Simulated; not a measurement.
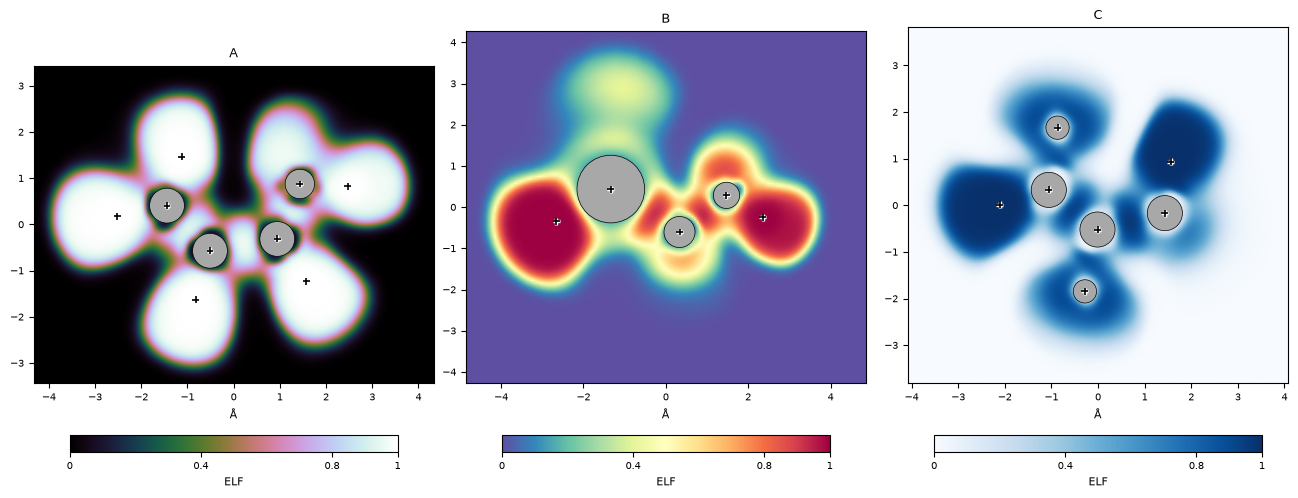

The ELF of 3 systems, each on a plane through atoms (crosses mark nuclei in the plane; grey discs cover the cores).

The calculation used an electronic-structure code, RKS PBE-D4/def2-SVP.

System 1: C₃H₅N (SMILES C=CC=N), the molecular plane. 

```xyz
9

C     1.2947   -0.2223    0.1277
C     0.3006    0.6516   -0.1317
C    -1.1302    0.2803   -0.1561
N    -1.5331   -0.9205    0.0666
H     2.3499    0.0902    0.1373
H     1.0569   -1.2779    0.3366
H     0.5329    1.7096   -0.3409
H    -1.8246    1.1257   -0.3822
H    -2.5637   -0.9628    0.0029
```

System 2: C₃H₄F₂ (SMILES CC(F)=CF), the plane of atoms F5, C4 and H9. 

```xyz
9

C    -0.0820   -0.9088   -0.7000
C     0.5019    0.2056    0.0933
F     0.0767    1.4437   -0.2523
C     1.3919    0.1090    1.0991
F     1.8626   -1.0876    1.5015
H    -1.1882   -0.9218   -0.6048
H     0.3188   -1.8776   -0.3501
H     0.1548   -0.7899   -1.7782
H     1.7890    0.9746    1.6507
```

System 3: CH₅BrClGeN (SMILES N[CH2][GeH]([Cl])[Br]), the plane of atoms C2, N1 and H7. 

```yaml
atoms:
  - { symbol: N, position_ang: [-0.1088, 0.7871, 1.3047] }
  - { symbol: C, position_ang: [-0.6795, 0.4697, 0.0138] }
  - { symbol: Ge, position_ang: [0.3646, -0.9646, -0.8501] }
  - { symbol: Cl, position_ang: [0.1933, -2.8276, 0.2565] }
  - { symbol: Br, position_ang: [2.5952, -0.2696, -0.7788] }
  - { symbol: H, position_ang: [0.8296, 1.1921, 1.1965] }
  - { symbol: H, position_ang: [-0.6830, 1.4754, 1.8049] }
  - { symbol: H, position_ang: [-1.7040, 0.0558, 0.1339] }
  - { symbol: H, position_ang: [-0.7468, 1.2948, -0.7446] }
  - { symbol: H, position_ang: [0.0226, -1.2642, -2.3337] }
```

Which map belongs to which system?

Panel A is system 1, C₃H₅N: the plane holds C, N and H. C–N (1.29 Å): the ELF peaks at about 0.90 between the atoms: a covalent bond. Panel B is system 3, CH₅BrClGeN: the plane holds N, C, Ge and H. C–N (1.45 Å): the ELF peaks at about 0.95 between the atoms, as expected for localised, covalent bonding. Panel C is system 2, C₃H₄F₂: the plane holds C, F and H. C–C (1.35 Å): the ELF peaks at about 0.90 between the atoms: a covalent bond.

Run times: 3 timed runs behind this (PBE-D4/def2-SVP relaxation; inputs of 9 to 10 atoms) took 18 to 38 s of wall time each, on 1 to 2 threads of Arm Neoverse N1 or Arm Neoverse V1. Launch command of the longest: `dft run input.yaml --threads 2 --pin off --max-ram 3072MiB --backend cpu --events-out ev --progress --plain --runs-dir out`. The hosts were shared, and the program was a development build.
